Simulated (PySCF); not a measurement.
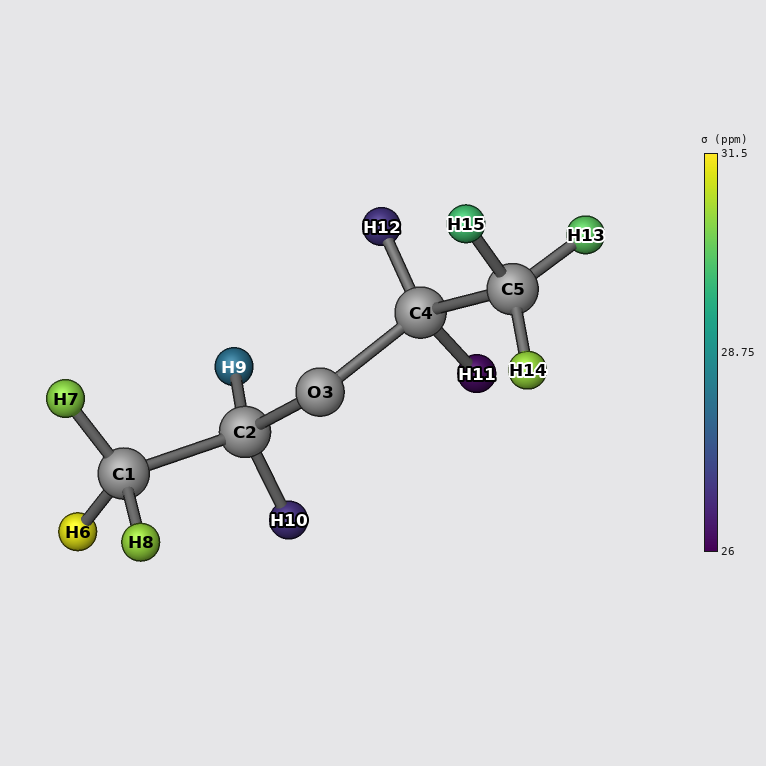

Atoms are coloured by their isotropic NMR shieldings (H only, the others grey). Geometry: a frame of a GFN2-xTB molecular-dynamics simulation, not a minimum. Properties computed with GIAO PBE0/pcSseg-1 NMR shielding, non-relativistic, gas phase (PySCF 2.14.0).

Q: Which H atom is the most shielded (lowest chemical shift)?

A: H6 (31.28 ppm).

Q: Which H atom is the least shielded (highest chemical shift)?

A: H11 (26.19 ppm).

Q: How wide is the range of H shifts?

A: 5.09 ppm.

List the isotropic NMR shieldings of the H atoms.

```json
{"atom": "H6", "σ (ppm)": "31.28"}
{"atom": "H7", "σ (ppm)": "30.53"}
{"atom": "H8", "σ (ppm)": "30.65"}
{"atom": "H9", "σ (ppm)": "28.02"}
{"atom": "H10", "σ (ppm)": "26.81"}
{"atom": "H11", "σ (ppm)": "26.19"}
{"atom": "H12", "σ (ppm)": "26.86"}
{"atom": "H13", "σ (ppm)": "30.14"}
{"atom": "H14", "σ (ppm)": "30.65"}
{"atom": "H15", "σ (ppm)": "29.86"}
```

Cost: the PBE0/pcSseg-1 NMR shielding run behind this (15 atoms in its input) took 27 s of wall time on one thread (processor not recorded).
